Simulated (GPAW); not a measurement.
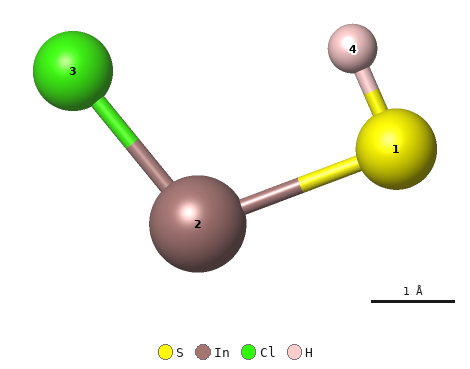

Figure 1. The structure (ball-and-stick view, seen on its broad side; atoms are numbered from 1 in the order of the input). Sticks mark near contacts. Bond lengths as drawn: Cl–In 2.40 Å, H–S 1.33 Å and In–S 2.58 Å.

# InHSCl: calculation of the molecule and its ions (part 1 of 3)

System: InHSCl, multiplicity 2, SMILES [SH][In][Cl].
Method: RPBE/dzp, UKS, dispersion D4, scalar-relativistic datasets (GPAW 26.7.0).

The geometry comes from this level: GFN2-xTB.

Output:
```
__  _  _
 | _ |_)|_||  |
 |__||  | ||/\| - 26.7.0

units:  Angstrom and eV
cores:  1
OpenMP: False

Versions:
  Python: 3.12.14
  ASE:    3.29.0
  Numpy:  2.5.5
  Scipy:  1.18.1
  Libxc:  7.0.0

        _gpaw.cpython-312-aarch64-linux-gnu.so

Input parameters:
  mode=LCAO(),
  basis={'default': 'dzp'},
  charge=0.0,
  h=0.18,
  maxiter=150,
  occupations=Occupations(name='fermi-dirac', width=0.0, fixmagmom=True),
  poissonsolver=PoissonSolver(name='fast'),
  symmetry=Symmetry(point_group=False, time_reversal=False),
  xc=XC(name='RPBE')
        .----------------------------.
       /|                            |
      / |                            |
     /  |                            |
    /   |                            |
   /    |                            |
  /     |                            |
 *      |                            |
 |      |                            |
 |      |             Cl             |
 |      |                            |
 |      |        H                   |
 |      |                            |
 |      |       S   In               |
 |      |                            |
 |      .----------------------------.
 |     /                            /
 |    /                            /
 |   /                            /
 |  /                            /
 | /                            /
 |/                            /
 *----------------------------*

Atoms  # Å, Bohr magnetons
|   | symbol |        x |        y |        z |    initial magnetic moments |
|---|--------|----------|----------|----------|-----------------------------|
| 0 |      S | 4.500000 | 5.875050 | 4.500000 | ( 0.0000,  0.0000,  0.2500) |
| 1 |     In | 6.564440 | 4.500000 | 5.208940 | ( 0.0000,  0.0000,  0.2500) |
| 2 |     Cl | 7.321860 | 5.287860 | 7.340400 | ( 0.0000,  0.0000,  0.2500) |
| 3 |      H | 4.670460 | 6.580490 | 5.612570 | ( 0.0000,  0.0000,  0.2500) |

Unit cell  # Å
| periodic |         x |         y |         z |   lengths |    angles |
|----------|-----------|-----------|-----------|-----------|-----------|
|       no | 11.821860 |  0.000000 |  0.000000 | 11.821860 | 90.000000 |
|       no |  0.000000 | 11.080490 |  0.000000 | 11.080490 | 90.000000 |
|       no |  0.000000 |  0.000000 | 11.840400 | 11.840400 | 90.000000 |

Number of symmetries: 1
Symmetry operations  # r_c * U_cc + t_c -> r_c
|   | kind |            matrix            |
|---|------|------------------------------|
| 0 |  E   |  1, 0, 0,  0, 1, 0,  0, 0, 1 |

BZ-sampling:
  Number of BZ points: 1
  Number of IBZ points: 1

  Monkhorst-Pack size: [1, 1, 1]
  Monkhorst-Pack shift: [0, 0, 0]

K-points  # in reciprocal-cell coordinates
|   |                                coordinates |     weight |
|---|--------------------------------------------|------------|
| 0 | (  0.00000000,   0.00000000,   0.00000000) | 1.00000000 |

basis functions: 54
Spin-components: 2 (collinear spins)
Bands:           18
Projectors:      19
Spin-degeneracy: 1
Datatype:        <class 'float'>

  Storage: CPU
  Wave functions: 15_552 bytes (15_552 per core)

Parallelization:
  kpt:    1
  domain: 1
  band:   1

Density:
  Valence electrons: 27.0
  Components: 2
  Grid points: [64 60 64]
  Charge: 0.0  # |e|

Potential:
  Grid points: [64 60 64]

species:
  S:
    name:    Sulfur
    Z:       16.0
    valence: 6
    core:    10
    charge:  0.0  # [|e|]
    file:    S.RPBE.gz
    compensation charges:
      type: gauss
      rc: 0.24  # [Å]
      lmax: 2
    cutoffs:
      filter: 1.77  # [Å]
      core: 1.66  # [Å]
    projectors
    | kind |    occ | energy [eV] | rcut [Å] |
    |------|--------|-------------|----------|
    |   3s |  2.000 |     -17.247 |    0.974 |
    |   3p |  4.000 |      -6.991 |    0.979 |
    |    s |        |       9.964 |    0.974 |
    |    p |        |      20.220 |    0.979 |
    |    d |        |       0.000 |    0.900 |

    LCAO basis set for S:
      Name: dzp
      File: S.dzp.basis.gz
      Number of radial functions: 5
      Number of spherical harmonics: 13
        l=0, rc=5.5156 Bohr: 3s-sz confined orbital
        l=1, rc=6.9375 Bohr: 3p-sz confined orbital
        l=0, rc=3.0469 Bohr: 3s-dz split-valence wave
        l=1, rc=3.9375 Bohr: 3p-dz split-valence wave
        l=2, rc=6.9375 Bohr: d-type Gaussian polarization
      Number of RI-basis functions 0

  In:
    name:    Indium
    Z:       49.0
    valence: 13
    core:    36
    charge:  0.0  # [|e|]
    file:    In.RPBE.gz
    compensation charges:
      type: gauss
      rc: 0.36  # [Å]
      lmax: 2
    cutoffs:
      filter: 2.09  # [Å]
      core: 2.48  # [Å]
    projectors
    | kind |    occ | energy [eV] | rcut [Å] |
    |------|--------|-------------|----------|
    |   5s |  2.000 |      -8.122 |    1.185 |
    |   5p |  1.000 |      -2.465 |    1.244 |
    |   4d | 10.000 |     -18.638 |    1.148 |
    |    s |        |      19.089 |    1.185 |
    |    p |        |      24.746 |    1.244 |
    |    d |        |       8.573 |    1.148 |

    LCAO basis set for In:
      Name: dzp
      File: In.dzp.basis.gz
      Number of radial functions: 7
      Number of spherical harmonics: 23
        l=0, rc=7.7188 Bohr: 5s-sz confined orbital
        l=1, rc=10.7500 Bohr: 5p-sz confined orbital
        l=2, rc=4.4219 Bohr: 4d-sz confined orbital
        l=0, rc=4.5312 Bohr: 5s-dz split-valence wave
        l=1, rc=6.4688 Bohr: 5p-dz split-valence wave
        l=2, rc=2.7344 Bohr: 4d-dz split-valence wave
        l=2, rc=10.7500 Bohr: d-type Gaussian polarization
      Number of RI-basis functions 0

  Cl:
    name:    Chlorine
    Z:       17.0
    valence: 7
    core:    10
    charge:  0.0  # [|e|]
    file:    Cl.RPBE.gz
    compensation charges:
      type: gauss
      rc: 0.25  # [Å]
      lmax: 2
    cutoffs:
      filter: 1.40  # [Å]
      core: 1.49  # [Å]
    projectors
    | kind |    occ | energy [eV] | rcut [Å] |
    |------|--------|-------------|----------|
    |   3s |  2.000 |     -20.687 |    0.794 |
    |   3p |  5.000 |      -8.572 |    0.794 |
    |    s |        |       6.524 |    0.794 |
    |    p |        |      18.639 |    0.794 |
    |    d |        |       0.000 |    0.794 |

    LCAO basis set for Cl:
      Name: dzp
      File: Cl.dzp.basis.gz
      Number of radial functions: 5
      Number of spherical harmonics: 13
        l=0, rc=5.1719 Bohr: 3s-sz confined orbital
        l=1, rc=6.2656 Bohr: 3p-sz confined orbital
        l=0, rc=2.8281 Bohr: 3s-dz split-valence wave
        l=1, rc=3.5156 Bohr: 3p-dz split-valence wave
        l=2, rc=6.2656 Bohr: d-type Gaussian polarization
      Number of RI-basis functions 0

  H:
    name:    Hydrogen
    Z:       1.0
    valence: 1
    core:    0
    charge:  0.0  # [|e|]
    file:    H.RPBE.gz
    compensation charges:
      type: gauss
      rc: 0.15  # [Å]
      lmax: 2
    cutoffs:
      filter: 0.85  # [Å]
      core: 0.53  # [Å]
    projectors
    | kind |    occ | energy [eV] | rcut [Å] |
    |------|--------|-------------|----------|
    |   1s |  1.000 |      -6.572 |    0.476 |
    |    s |        |      20.639 |    0.476 |
    |    p |        |       0.000 |    0.476 |

    LCAO basis set for H:
      Name: dzp
      File: H.dzp.basis.gz
      Number of radial functions: 3
      Number of spherical harmonics: 5
        l=0, rc=6.4219 Bohr: 1s-sz confined orbital
        l=0, rc=3.6094 Bohr: 1s-dz split-valence wave
        l=1, rc=6.4219 Bohr: p-type Gaussian polarization
      Number of RI-basis functions 0

Reference energy: -183417.192959  # eV

eigensolver:
  <gpaw.new.lcao.eigensolver.LCAOEigensolver object at 0xe777489e3320>
density mixing:
  MSR1-Mixer
  Pratt-step length: 0.05
  Maximum mixing coefficient: 0.75
  Old densities: 10
  SVD Regularization: 0.005
  Good broyden scale: 1.0
  Trust region scale: 1.0
  Backstep threshold: 4.0
  History deletion threshold: 6.0
  Fourier metric: weight=20.0, sigma=0.015

occupation numbers:
  Fixed magnetic moment: 1.000
  # Zero width

FastPoissonSolver using
    Stencil: 6*3+1=19 point O(h^6) finite-difference Laplacian
    FFT axes: []
    FST axes: [np.int64(1), np.int64(0), np.int64(2)]

xc functional:
  name: RPBE with 2 nearest neighbor stencil
interpolation: tri-quintic # 5. degree polynomial

        .----------------------------.
       /|                            |
      / |                            |
     /  |                            |
    /   |                            |
   /    |                            |
  /     |                            |
 *      |                            |
 |      |                            |
 |      |             Cl             |
 |      |                            |
 |      |        H                   |
 |      |                            |
 |      |       S   In               |
 |      |                            |
 |      .----------------------------.
 |     /                            /
 |    /                            /
 |   /                            /
 |  /                            /
 | /                            /
 |/                            /
 *----------------------------*

Atoms  # Å, Bohr magnetons
|   | symbol |        x |        y |        z |    initial magnetic moments |
|---|--------|----------|----------|----------|-----------------------------|
| 0 |      S | 4.500000 | 5.875050 | 4.500000 | ( 0.0000,  0.0000,  0.2500) |
| 1 |     In | 6.564440 | 4.500000 | 5.208940 | ( 0.0000,  0.0000,  0.2500) |
| 2 |     Cl | 7.321860 | 5.287860 | 7.340400 | ( 0.0000,  0.0000,  0.2500) |
| 3 |      H | 4.670460 | 6.580490 | 5.612570 | ( 0.0000,  0.0000,  0.2500) |

Unit cell  # Å
| periodic |         x |         y |         z |   lengths |    angles |
|----------|-----------|-----------|-----------|-----------|-----------|
|       no | 11.821860 |  0.000000 |  0.000000 | 11.821860 | 90.000000 |
|       no |  0.000000 | 11.080490 |  0.000000 | 11.080490 | 90.000000 |
|       no |  0.000000 |  0.000000 | 11.840400 | 11.840400 | 90.000000 |

Number of symmetries: 1
Symmetry operations  # r_c * U_cc + t_c -> r_c
|   | kind |            matrix            |
|---|------|------------------------------|
| 0 |  E   |  1, 0, 0,  0, 1, 0,  0, 0, 1 |

BZ-sampling:
  Number of BZ points: 1
  Number of IBZ points: 1

  Monkhorst-Pack size: [1, 1, 1]
  Monkhorst-Pack shift: [0, 0, 0]

K-points  # in reciprocal-cell coordinates
|   |                                coordinates |     weight |
|---|--------------------------------------------|------------|
| 0 | (  0.00000000,   0.00000000,   0.00000000) | 1.00000000 |

basis functions: 54
Spin-components: 2 (collinear spins)
Bands:           18
Projectors:      19
Spin-degeneracy: 1
Datatype:        <class 'float'>

  Storage: CPU
  Wave functions: 15_552 bytes (15_552 per core)

Parallelization:
  kpt:    1
  domain: 1
  band:   1

Density:
  Valence electrons: 27.0
  Components: 2
  Grid points: [64 60 64]
  Charge: 0.0  # |e|

Potential:
  Grid points: [64 60 64]

species:
  S:
    name:    Sulfur
    Z:       16.0
    valence: 6
    core:    10
    charge:  0.0  # [|e|]
    file:    S.RPBE.gz
    compensation charges:
      type: gauss
      rc: 0.24  # [Å]
      lmax: 2
    cutoffs:
      filter: 1.77  # [Å]
      core: 1.66  # [Å]
    projectors
    | kind |    occ | energy [eV] | rcut [Å] |
    |------|--------|-------------|----------|
    |   3s |  2.000 |     -17.247 |    0.974 |
    |   3p |  4.000 |      -6.991 |    0.979 |
    |    s |        |       9.964 |    0.974 |
    |    p |        |      20.220 |    0.979 |
    |    d |        |       0.000 |    0.900 |

    LCAO basis set for S:
      Name: dzp
      File: S.dzp.basis.gz
      Number of radial functions: 5
      Number of spherical harmonics: 13
        l=0, rc=5.5156 Bohr: 3s-sz confined orbital
        l=1, rc=6.9375 Bohr: 3p-sz confined orbital
        l=0, rc=3.0469 Bohr: 3s-dz split-valence wave
        l=1, rc=3.9375 Bohr: 3p-dz split-valence wave
        l=2, rc=6.9375 Bohr: d-type Gaussian polarization
      Number of RI-basis functions 0

  In:
    name:    Indium
    Z:       49.0
    valence: 13
    core:    36
    charge:  0.0  # [|e|]
    file:    In.RPBE.gz
    compensation charges:
      type: gauss
      rc: 0.36  # [Å]
      lmax: 2
    cutoffs:
      filter: 2.09  # [Å]
      core: 2.48  # [Å]
    projectors
    | kind |    occ | energy [eV] | rcut [Å] |
    |------|--------|-------------|----------|
    |   5s |  2.000 |      -8.122 |    1.185 |
    |   5p |  1.000 |      -2.465 |    1.244 |
    |   4d | 10.000 |     -18.638 |    1.148 |
    |    s |        |      19.089 |    1.185 |
    |    p |        |      24.746 |    1.244 |
    |    d |        |       8.573 |    1.148 |

    LCAO basis set for In:
      Name: dzp
      File: In.dzp.basis.gz
      Number of radial functions: 7
      Number of spherical harmonics: 23
        l=0, rc=7.7188 Bohr: 5s-sz confined orbital
        l=1, rc=10.7500 Bohr: 5p-sz confined orbital
        l=2, rc=4.4219 Bohr: 4d-sz confined orbital
        l=0, rc=4.5312 Bohr: 5s-dz split-valence wave
        l=1, rc=6.4688 Bohr: 5p-dz split-valence wave
        l=2, rc=2.7344 Bohr: 4d-dz split-valence wave
        l=2, rc=10.7500 Bohr: d-type Gaussian polarization
      Number of RI-basis functions 0

  Cl:
    name:    Chlorine
    Z:       17.0
    valence: 7
    core:    10
    charge:  0.0  # [|e|]
    file:    Cl.RPBE.gz
    compensation charges:
      type: gauss
      rc: 0.25  # [Å]
      lmax: 2
    cutoffs:
      filter: 1.40  # [Å]
      core: 1.49  # [Å]
    projectors
    | kind |    occ | energy [eV] | rcut [Å] |
    |------|--------|-------------|----------|
    |   3s |  2.000 |     -20.687 |    0.794 |
    |   3p |  5.000 |      -8.572 |    0.794 |
    |    s |        |       6.524 |    0.794 |
    |    p |        |      18.639 |    0.794 |
    |    d |        |       0.000 |    0.794 |

    LCAO basis set for Cl:
      Name: dzp
      File: Cl.dzp.basis.gz
      Number of radial functions: 5
      Number of spherical harmonics: 13
        l=0, rc=5.1719 Bohr: 3s-sz confined orbital
        l=1, rc=6.2656 Bohr: 3p-sz confined orbital
        l=0, rc=2.8281 Bohr: 3s-dz split-valence wave
        l=1, rc=3.5156 Bohr: 3p-dz split-valence wave
        l=2, rc=6.2656 Bohr: d-type Gaussian polarization
      Number of RI-basis functions 0

  H:
    name:    Hydrogen
    Z:       1.0
    valence: 1
    core:    0
    charge:  0.0  # [|e|]
    file:    H.RPBE.gz
    compensation charges:
      type: gauss
      rc: 0.15  # [Å]
      lmax: 2
    cutoffs:
      filter: 0.85  # [Å]
      core: 0.53  # [Å]
    projectors
    | kind |    occ | energy [eV] | rcut [Å] |
    |------|--------|-------------|----------|
    |   1s |  1.000 |      -6.572 |    0.476 |
    |    s |        |      20.639 |    0.476 |
    |    p |        |       0.000 |    0.476 |

    LCAO basis set for H:
      Name: dzp
      File: H.dzp.basis.gz
      Number of radial functions: 3
      Number of spherical harmonics: 5
        l=0, rc=6.4219 Bohr: 1s-sz confined orbital
        l=0, rc=3.6094 Bohr: 1s-dz split-valence wave
        l=1, rc=6.4219 Bohr: p-type Gaussian polarization
      Number of RI-basis functions 0

Reference energy: -183417.192959  # eV

eigensolver:
  <gpaw.new.lcao.eigensolver.LCAOEigensolver object at 0xe77748711b20>
density mixing:
  MSR1-Mixer
  Pratt-step length: 0.05
  Maximum mixing coefficient: 0.75
  Old densities: 10
  SVD Regularization: 0.005
  Good broyden scale: 1.0
  Trust region scale: 1.0
  Backstep threshold: 4.0
  History deletion threshold: 6.0
  Fourier metric: weight=20.0, sigma=0.015

occupation numbers:
  Fixed magnetic moment: 1.000
  # Zero width

FastPoissonSolver using
    Stencil: 6*3+1=19 point O(h^6) finite-difference Laplacian
    FFT axes: []
    FST axes: [np.int64(1), np.int64(0), np.int64(2)]

xc functional:
  name: RPBE with 2 nearest neighbor stencil
interpolation: tri-quintic # 5. degree polynomial

Initialization done in: 5.570 s

convergence criteria:
- Maximum [total energy] change in last 3 cyles: 0.0005 eV / valence electron
- Maximum integral of absolute [dens]ity change: 0.0001 electrons / valence electron
- Maximum integral of absolute [eigenst]ate change: 4e-08 eV^2 / valence electron
maximum number of iterations: 150

SCF iterations
|iter     |     time |      energy | eigst |  dens |  magmom |
|---------|----------|-------------|-------|-------|---------|
|iter:   1| 00:00:05 |  -11.179679 |      c|       |  +1.0024|
|iter:   2| 00:00:07 |  -11.050278 |      c| -0.93 |  +1.0023|
|iter:   3| 00:00:08 |  -10.702376 |      c| -0.96 |  +1.0007|
|iter:   4| 00:00:09 |  -10.717534 |      c| -1.49 |  +1.0002|
|iter:   5| 00:00:10 |  -10.719064 |      c| -1.94 |  +1.0001|
|iter:   6| 00:00:11 |  -10.719105c|      c| -2.32 |  +1.0000|
|iter:   7| 00:00:12 |  -10.719307c|      c| -2.71 |  +1.0000|
|iter:   8| 00:00:13 |  -10.719342c|      c| -3.22 |  +1.0000|
|iter:   9| 00:00:14 |  -10.719348c|      c| -3.67 |  +1.0000|
|iter:  10| 00:00:15 |  -10.719348c|      c| -4.23c|  +1.0000|

Converged in 10 steps
SCF loop duration: 10.098 s (1.010 s/step)
Energy contributions relative to reference atoms: (reference = -183417.192959)

Energy contributions:
  Kinetic:          26.947419
  Coulomb:         -25.302524
  Zero:              0.139835
  External:          0.000000
  Xc:              -12.504079
  Entropy:           0.000000
  Spinorbit:         0.000000
  ----------------------------
  Free energy:     -10.719348
  Extrapolated:    -10.719348

dipole moment: (0.090419, -0.277128, -0.291361)  # |e|*Ang

Total magnetic moment: (0.000000, 0.000000, 0.999999)

Local magnetic moments
|        x |        y |         z |
|----------|----------|-----------|
| 0.000000 | 0.000000 |  0.165983 |  # S    0
| 0.000000 | 0.000000 |  0.184583 |  # In   1
| 0.000000 | 0.000000 |  0.070490 |  # Cl   2
| 0.000000 | 0.000000 | -0.001371 |  # H    3
```

Timing: the GPAW run behind this (4 atoms in its input) took 27 s on one thread of Arm Neoverse V1. The host was shared with other jobs, which can slow a run.
